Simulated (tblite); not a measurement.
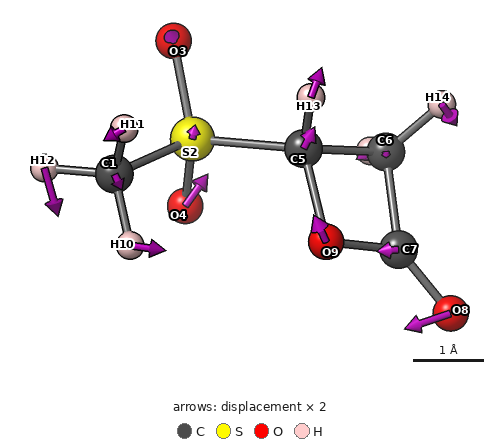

A relaxation of C₄H₆O₄S. The starting structure is drawn; purple arrows show the displacements, magnified 2 times. The two geometries are superimposed by the best rigid fit.

The picture is a ball-and-stick view, seen at a tilt.

Theory: GFN2-xTB geometry optimisation, gas phase in tblite. 

> What happened in the run?

The energy falls by 0.213 eV in 82 geometry steps. An H atom moves most after the best rigid fit: 0.38 Å. By element the largest moves are H 0.38 Å, O 0.37 Å, C 0.19 Å, S 0.11 Å. Among the contacts that change: C–S 1.793 → 1.850 Å, C–O 1.465 → 1.425 Å, O–S 1.466 → 1.435 Å, C–S 1.775 → 1.806 Å. Among the angles between lasting bonds that change: S–C–O 114.5° → 107.4°, C–C–H 114.1° → 120.4°, O–C–H 110.6° → 113.9°. Cost: 0.81 s on 1 thread of Arm Neoverse N1 (shared host).
